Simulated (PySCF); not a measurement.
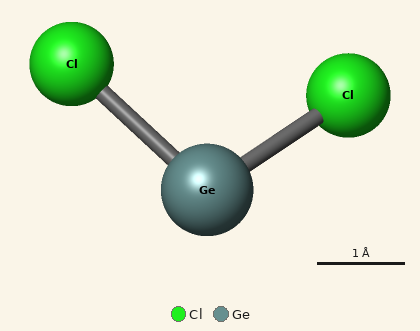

**Figure 1.** The starting structure (ball-and-stick view, seen at a tilt). Sticks mark near contacts. Bond lengths as drawn: Cl–Ge 2.14 to 2.18 Å.

GeCl2 (charge +1): geometry relaxation

GeCl2, charge +1, multiplicity 2, computed with HF/3-21G, UHF (PySCF 2.14.0).

The atoms were displaced at random from an optimised geometry. The geometry is that of the parent species in another charge or spin state.

## Log
```
[file] SyntaxWarning: invalid escape sequence '\W'
  S = {(paw_set(r)[0], bool(re.search(r"spin_orbit\W+true|paw_fr", str((r.get("files") or {}).get("input") or "")) or re.search("(?i)spin.orbit\W+(value\W+)?(true|yes)|value\W+spin-orbit", json.dumps(r.get("inputs"), default=str)))) for r in records}

#|     Arguments passed to driver run_optimizer():      |#
customengine              <pyscf.geomopt.geometric_solver.PySCFEngine object>
maxiter                   80
----------------------------------------------------------
Custom engine selected.
Bonds will be generated from interatomic distances less than 1.20 times sum of covalent radii
9 internal coordinates being used (instead of 9 Cartesians)
Internal coordinate system (atoms numbered from 1):
Distance 1-2
Distance 2-3
Angle 1-2-3
Translation-X 1-3
Translation-Y 1-3
Translation-Z 1-3
Rotation-A 1-3
Rotation-B 1-3
Rotation-C 1-3
<class 'geometric.internal.Distance'> : 2
<class 'geometric.internal.Angle'> : 1
<class 'geometric.internal.TranslationX'> : 1
<class 'geometric.internal.TranslationY'> : 1
<class 'geometric.internal.TranslationZ'> : 1
<class 'geometric.internal.RotationA'> : 1
<class 'geometric.internal.RotationB'> : 1
<class 'geometric.internal.RotationC'> : 1
> ===== Optimization Info: ====
> Job type: Energy minimization
> Maximum number of optimization cycles: 80
> Initial / maximum trust radius (Angstrom): 0.100 / 0.300
> Convergence Criteria:
> Will converge when all 5 criteria are reached:
>  |Delta-E| < 1.00e-06
>  RMS-Grad  < 3.00e-04
>  Max-Grad  < 4.50e-04
>  RMS-Disp  < 1.20e-03
>  Max-Disp  < 1.80e-03
> === End Optimization Info ===

Geometry optimization cycle 1
Cartesian coordinates (Angstrom)
 Atom        New coordinates             dX        dY        dZ
  Cl  -0.043896  -1.645215   0.394100    0.000000  0.000000  0.000000
  Ge  -0.454198   0.068878  -0.816937    0.000000  0.000000  0.000000
  Cl   0.459690   1.601667   0.431239    0.000000  0.000000  0.000000

WARN: Mole.unit (angstrom) is changed to Bohr

WARN: HOMO -0.31161310905057 >= LUMO -0.31161310905057

converged SCF energy = -2979.65105614095  <S^2> = 0.77958694  2S+1 = 2.0293713
--------------- SecondOrderUHF_Scanner gradients ---------------
         x                y                z
0 Cl     0.0032909576     0.0251951891    -0.0008343755
1 Ge    -0.0031548607    -0.0074826906    -0.0037153520
2 Cl    -0.0001360968    -0.0177124985     0.0045497275
----------------------------------------------
cycle 1: E = -2979.65105614  dE = -2979.65  norm(grad) = 0.0325657
Step    0 : Gradient = 1.880e-02/2.542e-02 (rms/max) Energy = -2979.6510561410
Hessian Eigenvalues: 5.00000e-02 5.00000e-02 5.00000e-02 ... 2.02059e-01 2.25726e-01 2.50000e-01

Geometry optimization cycle 2
Cartesian coordinates (Angstrom)
 Atom        New coordinates             dX        dY        dZ
  Cl  -0.076715  -1.751628   0.363189   -0.032819 -0.106413 -0.030911
  Ge  -0.420193   0.067948  -0.754794    0.034005 -0.000930  0.062143
  Cl   0.458504   1.709010   0.400007   -0.001186  0.107343 -0.031232
converged SCF energy = -2979.65839162921  <S^2> = 0.78130167  2S+1 = 2.0310605
--------------- SecondOrderUHF_Scanner gradients ---------------
         x                y                z
0 Cl     0.0026309144     0.0107746060     0.0018701220
1 Ge    -0.0044683685    -0.0045464429    -0.0069012995
2 Cl     0.0018374541    -0.0062281630     0.0050311775
----------------------------------------------
cycle 2: E = -2979.65839163  dE = -0.00733549  norm(grad) = 0.0168004
Step    1 : Displace = 1.014e-01/1.156e-01 (rms/max) Trust = 1.000e-01 (=) Grad = 9.700e-03/1.125e-02 (rms/max) E (change) = -2979.6583916292 (-7.335e-03) Quality = 1.014
Hessian Eigenvalues: 5.00000e-02 5.00000e-02 5.00000e-02 ... 1.89005e-01 2.19399e-01 2.48604e-01

Geometry optimization cycle 3
Cartesian coordinates (Angstrom)
 Atom        New coordinates             dX        dY        dZ
  Cl  -0.114328  -1.853050   0.322201   -0.037613 -0.101422 -0.040988
  Ge  -0.373970   0.067724  -0.670605    0.046223 -0.000224  0.084189
  Cl   0.449894   1.810655   0.356806   -0.008610  0.101646 -0.043201
converged SCF energy = -2979.66194416494  <S^2> = 0.78109766  2S+1 = 2.0308596
--------------- SecondOrderUHF_Scanner gradients ---------------
         x                y                z
0 Cl     0.0009559553     0.0024597158     0.0010736829
1 Ge    -0.0017230956    -0.0010786145    -0.0028439966
2 Cl     0.0007671403    -0.0013811013     0.0017703137
----------------------------------------------
cycle 3: E = -2979.66194416  dE = -0.00355254  norm(grad) = 0.00509584
Step    2 : Displace = 1.078e-01/1.157e-01 (rms/max) Trust = 1.414e-01 (+) Grad = 2.942e-03/3.496e-03 (rms/max) E (change) = -2979.6619441649 (-3.553e-03) Quality = 1.260
Hessian Eigenvalues: 5.00000e-02 5.00000e-02 5.00000e-02 ... 1.42143e-01 2.13320e-01 2.41708e-01

Geometry optimization cycle 4
Cartesian coordinates (Angstrom)
 Atom        New coordinates             dX        dY        dZ
  Cl  -0.129705  -1.889874   0.304189   -0.015377 -0.036825 -0.018013
  Ge  -0.353897   0.067047  -0.633886    0.020074 -0.000677  0.036719
  Cl   0.445197   1.848157   0.338100   -0.004697  0.037502 -0.018706
converged SCF energy = -2979.66232168297  <S^2> = 0.78115904  2S+1 = 2.03092
--------------- SecondOrderUHF_Scanner gradients ---------------
         x                y                z
0 Cl     0.0001315206     0.0004616822     0.0001143289
1 Ge    -0.0000366913     0.0002014055    -0.0001213311
2 Cl    -0.0000948293    -0.0006630876     0.0000070022
----------------------------------------------
cycle 4: E = -2979.66232168  dE = -0.000377518  norm(grad) = 0.000865377
Step    3 : Displace = 4.261e-02/4.378e-02 (rms/max) Trust = 2.000e-01 (+) Grad = 4.996e-04/6.699e-04 (rms/max) E (change) = -2979.6623216830 (-3.775e-04) Quality = 1.131
Hessian Eigenvalues: 5.00000e-02 5.00000e-02 5.00000e-02 ... 1.24581e-01 2.11063e-01 2.39411e-01

Geometry optimization cycle 5
Cartesian coordinates (Angstrom)
 Atom        New coordinates             dX        dY        dZ
  Cl  -0.132362  -1.896384   0.301116   -0.002657 -0.006510 -0.003072
  Ge  -0.350736   0.066492  -0.627984    0.003160 -0.000555  0.005902
  Cl   0.444694   1.855223   0.335270   -0.000504  0.007065 -0.002830
converged SCF energy = -2979.6623313598  <S^2> = 0.78137204  2S+1 = 2.0311298
--------------- SecondOrderUHF_Scanner gradients ---------------
         x                y                z
0 Cl     0.0000015600     0.0000939684    -0.0000226121
1 Ge     0.0000964568     0.0001560983     0.0001332780
2 Cl    -0.0000980168    -0.0002500667    -0.0001106660
----------------------------------------------
cycle 5: E = -2979.66233136  dE = -9.67683e-06  norm(grad) = 0.000381005
Step    4 : Displace = 7.353e-03/7.663e-03 (rms/max) Trust = 2.828e-01 (+) Grad = 2.200e-04/2.905e-04 (rms/max) E (change) = -2979.6623313598 (-9.677e-06) Quality = 1.097
Hessian Eigenvalues: 5.00000e-02 5.00000e-02 5.00000e-02 ... 1.20818e-01 2.00159e-01 2.34292e-01

Geometry optimization cycle 6
Cartesian coordinates (Angstrom)
 Atom        New coordinates             dX        dY        dZ
  Cl  -0.132627  -1.897198   0.300853   -0.000266 -0.000813 -0.000263
  Ge  -0.350568   0.066278  -0.627620    0.000168 -0.000214  0.000365
  Cl   0.444791   1.856249   0.335168    0.000097  0.001027 -0.000101
converged SCF energy = -2979.66233170151  <S^2> = 0.78147078  2S+1 = 2.031227
--------------- SecondOrderUHF_Scanner gradients ---------------
         x                y                z
0 Cl    -0.0000043524     0.0000192828    -0.0000131444
1 Ge     0.0000382896     0.0000516623     0.0000556967
2 Cl    -0.0000339372    -0.0000709450    -0.0000425523
----------------------------------------------
cycle 6: E = -2979.6623317  dE = -3.41704e-07  norm(grad) = 0.000125684
```

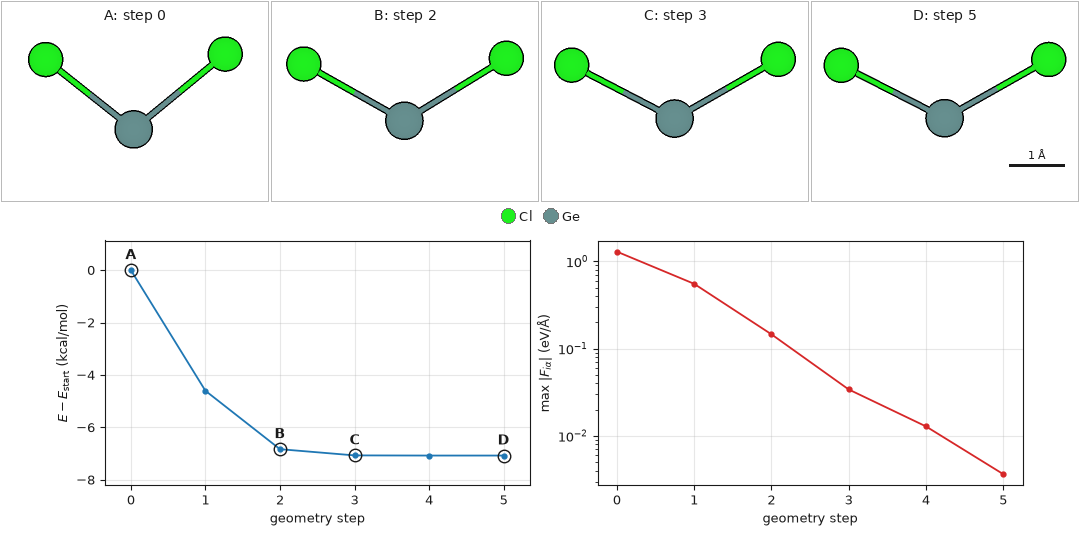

**Figure 2.** Frames of the relaxation (ball-and-stick view, seen at a tilt) above the curves, on which the letters mark them (steps are counted from 0).

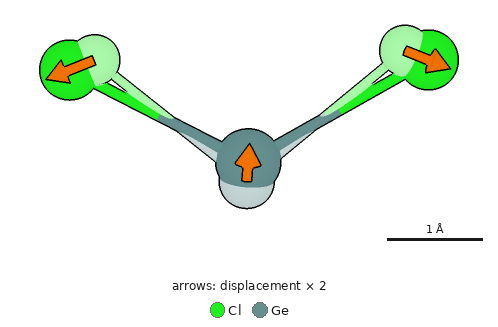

**Figure 3.** Start (faint) and end (solid) with the displacements as orange arrows, magnified 2 times (ball-and-stick view, seen at a tilt). The two geometries are laid on each other by the best rigid fit. The energy falls by 7.08 kcal/mol in 5 geometry steps. Largest force component: 1.3 eV/Å at the start, 0.0036 eV/Å at the end. Cl1 moves most after the best rigid fit: 0.28 Å. By element the largest moves are Cl 0.28 Å, Ge 0.22 Å. Among the contacts that change: Cl1–Ge2 2.138 → 2.183 Å, Ge2–Cl3 2.178 → 2.183 Å. Among the angles that change: Cl1–Ge2–Cl3 99.2° → 120.9°. (Atoms are counted from 1 in the order of the input.)

```
Step    5 : Displace = 8.327e-04/1.045e-03 (rms/max) Trust = 3.000e-01 (+) Grad = 7.256e-05/8.942e-05 (rms/max) E (change) = -2979.6623317015 (-3.417e-07) Quality = 1.228
Hessian Eigenvalues: 5.00000e-02 5.00000e-02 5.00000e-02 ... 1.20818e-01 2.00159e-01 2.34292e-01
Converged! =D

converged: True
Cl         -0.13262729       -1.89719760        0.30085313
Ge         -0.35056778        0.06627830       -0.62761954
Cl          0.44479108        1.85624930        0.33516841

WARN: HOMO -0.291072723288641 >= LUMO -0.291072723288641

converged SCF energy = -2979.66233170148  <S^2> = 0.78147205  2S+1 = 2.0312283
E = -2979.6623317015 Eh
Mode                                 0                   1                   2
Irrep
Freq [cm^-1]                      127.8741            362.1553            398.4726
Reduced mass [au]                  41.4359             39.7605             45.3038
Force const [Dyne/A]                0.3992              3.0725              4.2382
Char temp [K]                     183.9824            521.0609            573.3133
Normal mode                   x     y     z       x     y     z       x     y     z
       0  Cl                -0.04 -0.07 -0.06   -0.01  0.09 -0.05   -0.01  0.08 -0.04
       1  Ge                 0.03 -0.01  0.05    0.03 -0.00  0.05   -0.01 -0.08 -0.00
       2  Cl                -0.02  0.08 -0.06   -0.04 -0.08 -0.05    0.03  0.07  0.04
temperature 298.1500 [K]
pressure 101325.00 [Pa]
Rotational constants [GHz] 12.15977 1.97686 1.70042
Symmetry number 2
Zero-point energy (ZPE) 0.00202 [Eh]   5314.422 [J/mol]
                           tot       elec      trans        rot        vib
Entropy [J/mol/K]       302.590      5.763    170.687    104.974     21.166
Cv [J/mol/K]             45.650      0.000     12.472     12.472     20.706
Cp [J/mol/K]             53.964      0.000     20.786     12.472     20.706
Internal energy [J/mol]                      3718.434   3718.434   8836.600
Internal energy [Eh]   -2979.65613  -2979.66233
Enthalpy [J/mol]                             6197.391   3718.434   8836.600
Enthalpy [Eh]          -2979.65519
Gibbs free energy [J/mol]                  -44692.944 -27579.430   2525.844
Gibbs free energy [Eh] -2979.68955
```

## Trajectory as extended XYZ (Å, eV, eV/Å), 6 frames, from step=0 to step=5
```
3
Properties=species:S:1:pos:R:3:forces:R:3 step=0 energy=-81080.43577
Cl   -0.0439   -1.6452    0.3941   -0.1692  -1.2956   0.0429
Ge   -0.4542    0.0689   -0.8169    0.1622   0.3848   0.1911
Cl    0.4597    1.6017    0.4312    0.0070   0.9108  -0.2340
3
Properties=species:S:1:pos:R:3:forces:R:3 step=1 energy=-81080.63538
Cl   -0.0767   -1.7516    0.3632   -0.1353  -0.5541  -0.0962
Ge   -0.4202    0.0679   -0.7548    0.2298   0.2338   0.3549
Cl    0.4585    1.7090    0.4000   -0.0945   0.3203  -0.2587
3
Properties=species:S:1:pos:R:3:forces:R:3 step=2 energy=-81080.73205
Cl   -0.1143   -1.8531    0.3222   -0.0492  -0.1265  -0.0552
Ge   -0.3740    0.0677   -0.6706    0.0886   0.0555   0.1462
Cl    0.4499    1.8107    0.3568   -0.0394   0.0710  -0.0910
3
Properties=species:S:1:pos:R:3:forces:R:3 step=3 energy=-81080.74232
Cl   -0.1297   -1.8899    0.3042   -0.0068  -0.0237  -0.0059
Ge   -0.3539    0.0670   -0.6339    0.0019  -0.0104   0.0062
Cl    0.4452    1.8482    0.3381    0.0049   0.0341  -0.0004
3
Properties=species:S:1:pos:R:3:forces:R:3 step=4 energy=-81080.74258
Cl   -0.1324   -1.8964    0.3011   -0.0001  -0.0048   0.0012
Ge   -0.3507    0.0665   -0.6280   -0.0050  -0.0080  -0.0069
Cl    0.4447    1.8552    0.3353    0.0050   0.0129   0.0057
3
Properties=species:S:1:pos:R:3:forces:R:3 step=5 energy=-81080.74259
Cl   -0.1326   -1.8972    0.3009    0.0002  -0.0010   0.0007
Ge   -0.3506    0.0663   -0.6276   -0.0020  -0.0027  -0.0029
Cl    0.4448    1.8562    0.3352    0.0017   0.0036   0.0022
```

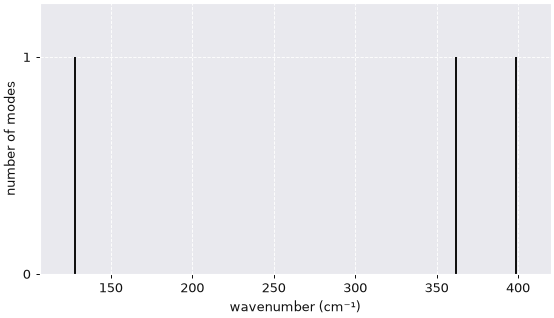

**Figure 4.** Harmonic vibrational wavenumbers from the force constants; neighbouring modes closer than 3 cm⁻¹ are counted in one stick. 3 modes from 128 to 398 cm⁻¹, none imaginary.

The run was set up as follows.

## Input (calc.py)
```python
from pyscf import gto, scf, symm
from pyscf.hessian import thermo
from pyscf.geomopt.geometric_solver import kernel as optimise

mol = gto.M(
    atom=[
    ('Cl', (-0.043896, -1.645215, 0.394100)),
    ('Ge', (-0.454198, 0.068878, -0.816937)),
    ('Cl', (0.459690, 1.601667, 0.431239)),
],
    charge=1,
    max_memory=1860,
    basis='3-21g',
    verbose=3,
    spin=1,
)

myscf = scf.UHF(mol)
myscf.conv_tol = 1e-10
myscf = myscf.newton()
converged, mol_eq = optimise(myscf, maxsteps=80)
print('converged:', converged)
print(mol_eq.tostring())

myscf.reset(mol_eq)
mol = mol_eq
myscf.kernel()
e_tot = myscf.e_tot
print('E = %.10f Eh' % e_tot)
hess = myscf.Hessian().kernel()
modes = thermo.harmonic_analysis(mol, hess)
thermo.dump_normal_mode(mol, modes)
symm.geom.TOLERANCE = 1e-3  # for the symmetry number
th = thermo.thermo(myscf, modes['freq_au'], 298.15, 101325)
thermo.dump_thermo(mol, th)
```

Command:
```bash
OMP_NUM_THREADS=1 python calc.py
```

## Results in brief

```tsv
quantity	value
outcome	converged
total energy	−2979.662332 hartree
basis functions	48
⟨S²⟩	0.781
zero-point energy	0.002024 hartree
wavenumbers, lowest and highest	128 and 398 cm⁻¹
hardware	1 thread of Arm Neoverse V1, 112 GiB of memory available, shared host
wall time	15 s
peak memory	0.14 GiB
```

## Notes

Further notes kept with the run: dipole of an ion depends on the origin.
